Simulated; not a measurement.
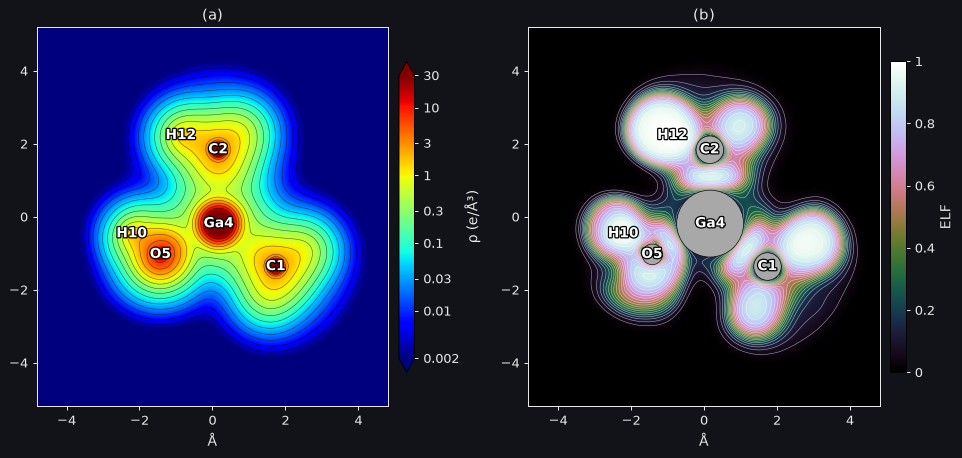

C3H7GaO2. (a) total electron density; (b) ELF on the plane of atoms C1, Ga4 and C2. Grey discs cover the atomic cores in the ELF map.

Geometry: B3LYP-D3(BJ)/def2-SVP.

The calculation used isolated molecule in a Gaussian basis; Kohn-Sham density functional theory, functional PBE0.

```json
{"atom": "C", "x (Å)": "1.0421", "y (Å)": "1.1229", "z (Å)": "-1.2228"}
{"atom": "C", "x (Å)": "-0.5745", "y (Å)": "-1.4942", "z (Å)": "0.5904"}
{"atom": "C", "x (Å)": "-1.5320", "y (Å)": "-0.5361", "z (Å)": "1.2086"}
{"atom": "Ga", "x (Å)": "0.9127", "y (Å)": "-0.1603", "z (Å)": "0.2583"}
{"atom": "O", "x (Å)": "2.3538", "y (Å)": "-0.2281", "z (Å)": "1.3382"}
{"atom": "O", "x (Å)": "-1.1475", "y (Å)": "0.5670", "z (Å)": "1.5666"}
{"atom": "H", "x (Å)": "1.6551", "y (Å)": "0.6974", "z (Å)": "-2.0337"}
{"atom": "H", "x (Å)": "0.0535", "y (Å)": "1.3801", "z (Å)": "-1.6311"}
{"atom": "H", "x (Å)": "1.5347", "y (Å)": "2.0408", "z (Å)": "-0.8688"}
{"atom": "H", "x (Å)": "2.3068", "y (Å)": "-0.8617", "z (Å)": "2.0640"}
{"atom": "H", "x (Å)": "-1.0208", "y (Å)": "-2.0573", "z (Å)": "-0.2451"}
{"atom": "H", "x (Å)": "-0.2764", "y (Å)": "-2.2369", "z (Å)": "1.3537"}
{"atom": "H", "x (Å)": "-2.6074", "y (Å)": "-0.8100", "z (Å)": "1.3421"}
```

Q: What does the map show?

A:
- Atoms in the plane: C, Ga, O and H.
- Ga–O (1.80 Å): the density is about 0.84 e/Å³ at the midpoint; the ELF peaks at about 0.85 in the valence shell of O, 0.6 Å from its nucleus, and is about 0.25 at the midpoint.
- C–Ga (1.96 Å): ρ at the midpoint is about 0.8 e/Å³; the ELF peaks at about 0.90 in the valence shell of C, 0.7 Å from its nucleus, and is about 0.60 at the midpoint.
- O–H (0.96 Å): ρ is about 3.6 e/Å³ halfway; the ELF climbs to about 1 towards the hydrogen, as it does in any bond to H (a covalent bond by its length).
- C–Ga (2.03 Å): ρ at the midpoint is about 0.72 e/Å³; the ELF peaks at about 0.95 in the valence shell of C, 0.7 Å from its nucleus, and is about 0.60 at the midpoint.
- C–H (1.11 Å): ρ is about 1.8 e/Å³ halfway; the ELF climbs to about 1 towards the hydrogen: a covalent bond by its length.
- The ELF also peaks beside O5, away from the bonds: lone-pair regions.

The run behind this (13 atoms in its input) took 20 s (wall time) on 2 threads of Intel Xeon at 2.5 GHz (Skylake/Cascade Lake). The command was `dft run input.yaml --threads 2 --pin off --max-ram 5220MiB --events-out events.jsonl --progress --plain --runs-dir runs`. The host was shared, and the program was a development build.
